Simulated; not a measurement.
# GeH₃O: one change and its effect

System: GeH₃O, multiplicity 2.
Method of run 1: UKS PBE0-D4/def2-TZVPP.

The geometry comes from this level: PBE0-D4/def2-TZVP. Text and figures count atoms from 1; the logs count them from 0 in places.

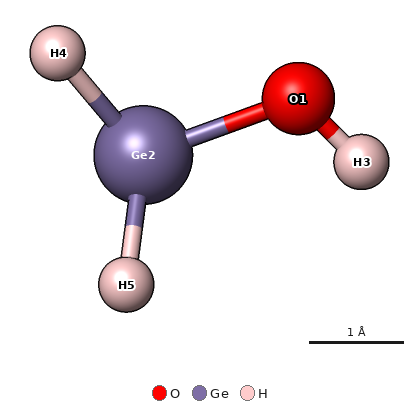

The structure as given in the input (ball-and-stick view, seen on its broad side; atoms are numbered from 1 in the order of the input). Sticks mark near contacts.

## Input file, run 1
```yaml
crystal:
  periodic: [false, false, false]
  atoms:
    - {symbol: O, position_ang: [0.355499, -1.075807, 0.460653]}
    - {symbol: Ge, position_ang: [-0.520075, 0.416106, 0.017705]}
    - {symbol: H, position_ang: [1.097433, -0.907626, 1.046517]}
    - {symbol: H, position_ang: [-1.396822, -0.014383, -1.180339]}
    - {symbol: H, position_ang: [0.513865, 1.508010, -0.385936]}
basis:
  gaussian: {orbitals: def2-TZVPP}
magnetization: {spin_polarized: true, initial_magnetization: 1}
hamiltonian: {xc: pbe0, dispersion: d4}
output: {orbitals: {seedname: orbitals}}
```

Hardware: 2 CPU threads, shared host.

## Output (run 1)
```
Functional definition: PBE0
  parameter a = 0.25
  parameter kappa = 0.804
  parameter beta = 0.06672455060314922
  exchange = (1 - a)*pbe_x(kappa = kappa, mu = beta*pi^2/3) + a*exact_x
  correlation = pbe_c(beta = beta)
729 factors; their error is unknown
mean field evaluation 1: about -58599.8706 eV, gradient 3.9e1 eV
mean field evaluation 2: about -58577.0136 eV, gradient 8.2e1 eV
mean field evaluation 4: about -58604.6558 eV, gradient 2.0e0 eV
mean field evaluation 8: about -58604.6692 eV, gradient 4.4e-2 eV
mean field evaluation 16: about -58604.9466 eV, gradient 4.0e-5 eV
mean field -58604.94658173 eV, -2153.6920630190 hartree, gradient 4.0e-5 eV, S^2 0.752241; 0 other end points of the search recorded, 0 dependent functions left out
reference -58604.94660524 eV, -2153.6920638829 hartree; 22, 21 occupied and 99, 100 virtual orbitals, 729 factors
Total energy: -58604.99279518 eV, -2153.6937613320 hartree
```

Run 2 used a changed input.

## The two runs side by side

| quantity | run 1 | run 2 |
| --- | --- | --- |
| outcome | converged | converged |
| total energy (hartree) | −2153.693761 | −2153.743929 |
| HOMO (eV) | −6.10 | −6.14 |
| LUMO (eV) | −2.65 | −2.71 |
| ⟨S²⟩ | 0.752 | 0.752 |
| basis functions | 121 | 236 |
| wall time (shared host) | 1.6 s | 4.4 s |

What was changed in the input?

The change (lines with − go, lines with + come):
```diff
-  gaussian: {orbitals: def2-TZVPP}
+  gaussian: {orbitals: "def2-QZVPP.json"}
```

The total energy of run 2 is 31.5 kcal/mol lower, which measures the change of settings and not a stability. The LUMO goes from −2.65 to −2.71 eV. The basis functions go from 121 to 236.

## Output (run 2)
```
Functional definition: PBE0
  parameter a = 0.25
  parameter kappa = 0.804
  parameter beta = 0.06672455060314922
  exchange = (1 - a)*pbe_x(kappa = kappa, mu = beta*pi^2/3) + a*exact_x
  correlation = pbe_c(beta = beta)
924 factors; their error is unknown
mean field evaluation 1: about -58601.1217 eV, gradient 4.0e1 eV
mean field evaluation 2: about -58576.5042 eV, gradient 8.6e1 eV
mean field evaluation 4: about -58606.1566 eV, gradient 2.0e0 eV
mean field evaluation 8: about -58606.3116 eV, gradient 3.1e-1 eV
mean field evaluation 16: about -58606.3117 eV, gradient 2.1e-5 eV
mean field -58606.31170754 eV, -2153.7422304673 hartree, gradient 2.1e-5 eV, S^2 0.752413; 0 other end points of the search recorded, 0 dependent functions left out
reference -58606.31173874 eV, -2153.7422316137 hartree; 22, 21 occupied and 214, 215 virtual orbitals, 924 factors
Total energy: -58606.35792868 eV, -2153.7439290628 hartree
```
